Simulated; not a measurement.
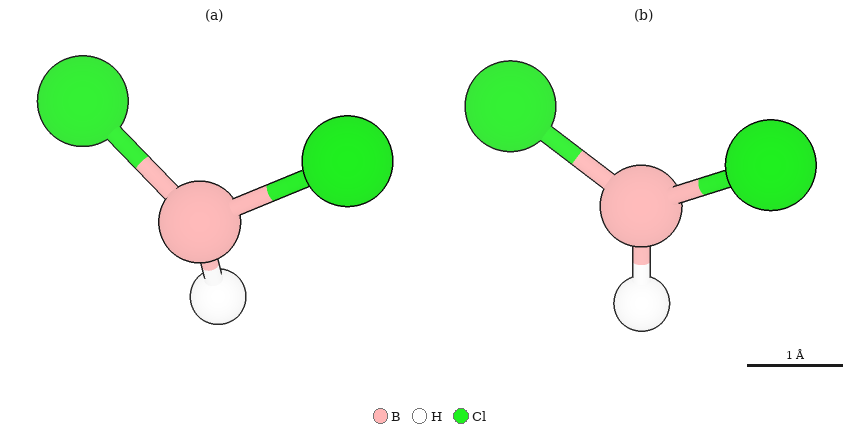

The structure of BHCl2 before (left) and after (right) a relaxation, at one scale.

Style: ball-and-stick. Shown at a tilt.

Level of theory: RKS PBE0-D4/def2-TZVP.

Input
```yaml
crystal:
  periodic: [false, false, false]
  atoms:
    - {symbol: B, position_ang: [-1.304456, 0.333933, -0.011999]}
    - {symbol: H, position_ang: [-2.135924, 0.123643, 0.820723]}
    - {symbol: Cl, position_ang: [-1.535259, -0.691867, -1.514167]}
    - {symbol: Cl, position_ang: [-0.988946, 2.085719, -0.340229]}
basis:
  gaussian: {orbitals: def2-TZVP}
hamiltonian: {xc: pbe0, dispersion: d4}
relax: {f_tol: 0.005, max_steps: 200}
```

Run as
```bash
dft run in.yaml --threads 4 --pin off --events-out ev --progress --plain --max-ram 9574MiB
```

**What changed between the two?**

After 6 geometry steps the energy has fallen by 17.1 kcal/mol. Largest force component: 2.8 eV/Å at the start, under 0.0001 eV/Å at the end. The largest move after the best rigid fit is that of B1, 0.29 Å. By element the largest moves are B 0.29 Å, H 0.12 Å, Cl 0.09 Å. Among the contacts that change: B1–Cl3 1.834 → 1.734 Å, B1–Cl4 1.810 → 1.734 Å, B1–H2 1.195 → 1.187 Å. Among the angles between lasting bonds that change: H2–B1–Cl3 112.6° → 119.6°, Cl3–B1–Cl4 114.5° → 120.7°, H2–B1–Cl4 114.7° → 119.6°.

The PBE0-D4/def2-TZVP relaxation behind this (4 atoms in its input) needed 6 s (wall time) on 4 threads of Arm Neoverse V1. The host was shared, and the program was a development build.
